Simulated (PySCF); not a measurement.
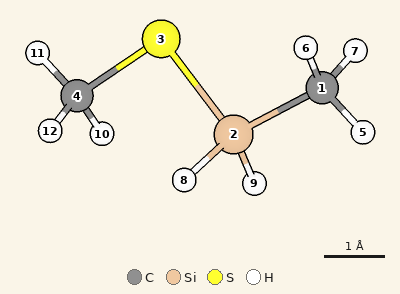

C₂H₈SSi, before the relaxation. The picture is a ball-and-stick view, seen at a tilt.

The start comes from GFN2-xTB. Its atoms were then displaced at random by about 0.01 Å.

Method: PBE0-D3(BJ)/def2-SVP geometry optimisation, gas phase in PySCF.

```xyz
12

C    -2.2507    0.1474   -0.1535
Si   -0.5453   -0.5631   -0.3184
S     0.7734    0.8069    0.6599
C     2.4045   -0.0555    0.4071
H    -3.0045   -0.4799   -0.6429
H    -2.3337    1.1547   -0.6303
H    -2.5444    0.2908    0.8840
H    -0.0834   -0.6700   -1.7124
H    -0.4101   -1.8501    0.3696
H     2.3310   -1.0365    0.8937
H     3.1344    0.5461    0.8807
H     2.5684   -0.1573   -0.6464
```

### Where does the relaxation end?

The energy falls by 3.07 kcal/mol in 8 geometry steps. The largest move after the best rigid fit is that of H8, 0.080 Å. By element the largest moves are H 0.080 Å, C 0.038 Å, S 0.037 Å, Si 0.036 Å. Some distances before and after: C4–H11 1.058 → 1.099 Å, S3–C4 1.862 → 1.822 Å, C4–H12 1.071 → 1.100 Å, Si2–H8 1.472 → 1.498 Å. Bond angles that change, for instance: H11–C4–H12 112.9° → 108.6°, S3–C4–H10 107.2° → 111.4°, S3–Si2–H8 106.6° → 110.3°. Cost: 53 s on 1 thread of Arm Neoverse N1, on a shared host.

Step by step:

```
step  E − E(0), kcal/mol
   0                0.00
   1               -2.70
   2               -2.97
   3               -3.00
   4               -3.02
   5               -3.04
   6               -3.05
   7               -3.06
   8               -3.07
```

Final geometry:

```xyz
12

C    -2.2657    0.1683   -0.1558
Si   -0.5353   -0.5283   -0.3165
S     0.7990    0.8336    0.6653
C     2.3729   -0.0523    0.4286
H    -2.9993   -0.5108   -0.6169
H    -2.3404    1.1466   -0.6539
H    -2.5325    0.2966    0.9041
H    -0.1490   -0.6872   -1.7554
H    -0.4342   -1.8827    0.3163
H     2.3569   -1.0363    0.9189
H     3.1571    0.5600    0.8945
H     2.6100   -0.1740   -0.6383
```

After the run, drawn alike:

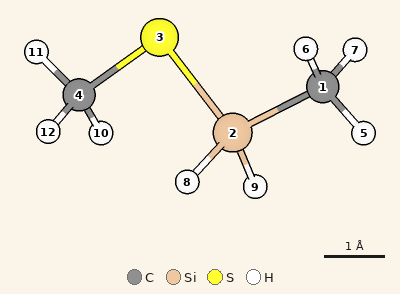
